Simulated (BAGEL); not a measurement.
# C2H3BClF (SMILES FB/C=C\Cl): HF/6-31G(d) (density fitting with qzvpp-jkfit, spherical functions)

What is the energy change on altering one bond length of C2H3BClF at HF/6-31G* (density fitting with qzvpp-jkfit, spherical functions)? 

The calculation is run with BAGEL 1.2.2.

30 further runs of the same task are left out: 30 set aside as unsound or not needed.

### 1 Starting point

The species is C2H3BClF (8 atoms), meant as a singlet with charge 0. As SMILES, `FB/C=C\Cl`. The coordinates come from a GFN2-xTB relaxation. This is one conformer, not always the lowest.

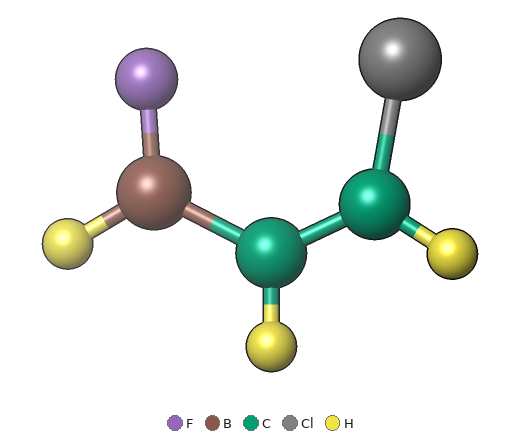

The structure, seen from a chosen angle (fluorine purple, boron brown, carbon teal, chlorine grey, hydrogen yellow).

### 2 The energy at HF/6-31G(d) (density fitting with qzvpp-jkfit, spherical functions)

The input, calc.json:

```json
{ "bagel": [

{
  "title": "molecule",
  "basis": "6-31gs.json",
  "df_basis": "qzvpp-jkfit",
  "angstrom": true,
  "geometry": [
    { "atom": "F", "xyz": [      -1.338680,       1.388340,       0.634130 ] },
    { "atom": "B", "xyz": [      -0.771580,       0.278440,       1.057900 ] },
    { "atom": "C", "xyz": [       0.258870,      -0.476180,       0.178330 ] },
    { "atom": "C", "xyz": [       0.680350,      -0.160500,      -1.051190 ] },
    { "atom": "Cl", "xyz": [       0.150760,       1.191890,      -1.944190 ] },
    { "atom": "H", "xyz": [      -1.089120,      -0.094230,       2.124940 ] },
    { "atom": "H", "xyz": [       0.702360,      -1.373690,       0.591040 ] },
    { "atom": "H", "xyz": [       1.407050,      -0.754060,      -1.590970 ] }
  ]
},

{ "title": "hf" },

{ "title": "print", "file": "orbitals.molden", "orbitals": true }

]}
```

The basis set 6-31G* is read from a file made from the Basis Set Exchange's data (not shown).

Command:

```bash
$ BAGEL_NUM_THREADS=1 BAGEL calc.json > calc.out
```

The log of the run:

```text
* using 1 threads per process

  ===============================================================
  ===============================================================

  *** Geometry ***

  { "atom" : "F", "xyz" : [     -2.529739,      2.623582,      1.198332 ] },
  { "atom" : "B", "xyz" : [     -1.458075,      0.526175,      1.999141 ] },
  { "atom" : "C", "xyz" : [      0.489193,     -0.899850,      0.336995 ] },
  { "atom" : "C", "xyz" : [      1.285675,     -0.303301,     -1.986461 ] },
  { "atom" : "Cl", "xyz" : [      0.284895,      2.252346,     -3.673987 ] },
  { "atom" : "H", "xyz" : [     -2.058139,     -0.178069,      4.015555 ] },
  { "atom" : "H", "xyz" : [      1.327268,     -2.595898,      1.116904 ] },
  { "atom" : "H", "xyz" : [      2.658939,     -1.424967,     -3.006498 ] },

  Number of auxiliary basis functions:      484

  Since a DF basis is specified, we compute 2- and 3-index integrals:
    o Being stored without compression. Storage requirement is 0.025 GB

  Number of basis functions:       80
  Number of electrons      :       46

    * METHOD: MOLECULE                             0.24

  *** RHF ***

  === Nuclear Repulsion ===
   190.9317196402

      * DIIS with orbital gradients will be used.

  === RHF iteration (6-31gs.json) ===
      0       -660.96187512          0.01693781           0.06
      1       -661.07559641          0.00947554           0.06
      2       -661.11258381          0.00166127           0.06
      3       -661.11450673          0.00035806           0.06
      4       -661.11461213          0.00013463           0.06
      5       -661.11463702          0.00004131           0.06
      6       -661.11463990          0.00002012           0.06
      7       -661.11464029          0.00000575           0.06
      8       -661.11464033          0.00000213           0.06
      9       -661.11464033          0.00000080           0.06
     10       -661.11464033          0.00000030           0.06
     11       -661.11464033          0.00000012           0.06
     12       -661.11464033          0.00000004           0.06
     13       -661.11464033          0.00000002           0.06
     14       -661.11464033          0.00000001           0.06
    * SCF iteration converged.

    * Permanent dipole moment:
           (   -0.516656,     0.784687,    -0.106245) a.u.

    * METHOD: HF                                   1.08

    * METHOD: PRINT                                0.02

  ===============================================================
```

It took 1.5 s on 1 thread of Arm Neoverse V1, shared host; peak memory 0.11 GiB.

### 3 The distorted shape at the same level

The input, job.json:

```json
{ "bagel": [

{
  "title": "molecule",
  "basis": "6-31gs.json",
  "df_basis": "qzvpp-jkfit",
  "angstrom": true,
  "geometry": [
    { "atom": "F", "xyz": [   -1.179912,    1.574672,    0.100618 ] },
    { "atom": "B", "xyz": [   -0.612812,    0.464772,    0.524388 ] },
    { "atom": "C", "xyz": [    0.417638,   -0.289848,   -0.355182 ] },
    { "atom": "C", "xyz": [    0.839118,    0.025832,   -1.584702 ] },
    { "atom": "Cl", "xyz": [    0.309528,    1.378222,   -2.477702 ] },
    { "atom": "H", "xyz": [   -1.089120,   -0.094230,    2.124940 ] },
    { "atom": "H", "xyz": [    0.861128,   -1.187358,    0.057528 ] },
    { "atom": "H", "xyz": [    1.565818,   -0.567728,   -2.124482 ] }
  ]
},
{ "title": "hf" },
{ "title": "print", "file": "orbitals.molden", "orbitals": true }

]}
```

The basis set 6-31G* is read from a file made from the Basis Set Exchange's data (not shown).

Command:

```bash
$ BAGEL_NUM_THREADS=1 BAGEL job.json > job.out
```

The log of the run:

```text
* using 1 threads per process

  ===============================================================
  ===============================================================

  *** Geometry ***

  { "atom" : "F", "xyz" : [     -2.229711,      2.975699,      0.190140 ] },
  { "atom" : "B", "xyz" : [     -1.158047,      0.878292,      0.990950 ] },
  { "atom" : "C", "xyz" : [      0.789221,     -0.547733,     -0.671197 ] },
  { "atom" : "C", "xyz" : [      1.585703,      0.048815,     -2.994653 ] },
  { "atom" : "Cl", "xyz" : [      0.584923,      2.604462,     -4.682178 ] },
  { "atom" : "H", "xyz" : [     -2.058139,     -0.178069,      4.015555 ] },
  { "atom" : "H", "xyz" : [      1.627296,     -2.243781,      0.108712 ] },
  { "atom" : "H", "xyz" : [      2.958967,     -1.072850,     -4.014689 ] },

  Number of auxiliary basis functions:      484

  Since a DF basis is specified, we compute 2- and 3-index integrals:
    o Being stored without compression. Storage requirement is 0.025 GB

  Number of basis functions:       80
  Number of electrons      :       46

    * METHOD: MOLECULE                             0.24

  *** RHF ***

  === Nuclear Repulsion ===
   189.1277282605

      * DIIS with orbital gradients will be used.

  === RHF iteration (6-31gs.json) ===
      0       -660.89102305          0.01679848           0.06
      1       -661.00315797          0.00967509           0.06
      2       -661.04186822          0.00169905           0.06
      3       -661.04397320          0.00034339           0.06
      4       -661.04407140          0.00013178           0.06
      5       -661.04409113          0.00003968           0.06
      6       -661.04409364          0.00002401           0.06
      7       -661.04409416          0.00000626           0.06
      8       -661.04409421          0.00000211           0.06
      9       -661.04409421          0.00000089           0.06
     10       -661.04409421          0.00000035           0.06
     11       -661.04409421          0.00000014           0.06
     12       -661.04409421          0.00000005           0.06
     13       -661.04409421          0.00000002           0.06
     14       -661.04409421          0.00000001           0.06
    * SCF iteration converged.

    * Permanent dipole moment:
           (   -0.683084,     0.644584,     0.383297) a.u.

    * METHOD: HF                                   1.06

    * METHOD: PRINT                                0.02

  ===============================================================
```

Run time: 1.4 s. Hardware: 1 thread of Arm Neoverse V1, shared host; peak memory 0.11 GiB.

### 4 Outcome

At HF/6-31G* (density fitting with qzvpp-jkfit, spherical functions):

| quantity | value |
| --- | --- |
| first shape: total energy | -661.11464 Eh |
| first shape: dipole moment | 2.40 D |
| first shape: HOMO energy | -10.28 eV |
| first shape: LUMO energy | 2.10 eV |
| first shape: HOMO–LUMO gap | 12.38 eV |
| distorted shape: total energy | -661.04409 Eh |
| distorted shape: dipole moment | 2.58 D |
| distorted shape: HOMO energy | -10.60 eV |
| distorted shape: LUMO energy | 1.77 eV |
| distorted shape: HOMO–LUMO gap | 12.37 eV |
| energy change with the B2–H6 bond stretched from 1.174 to 1.761 Å | 1.920 eV |

In words: With the B2–H6 bond stretched from 1.174 to 1.761 Å the energy rises by 1.92 eV (185 kJ/mol). The first shape isn't relaxed at this level, so the change isn't measured from a minimum.
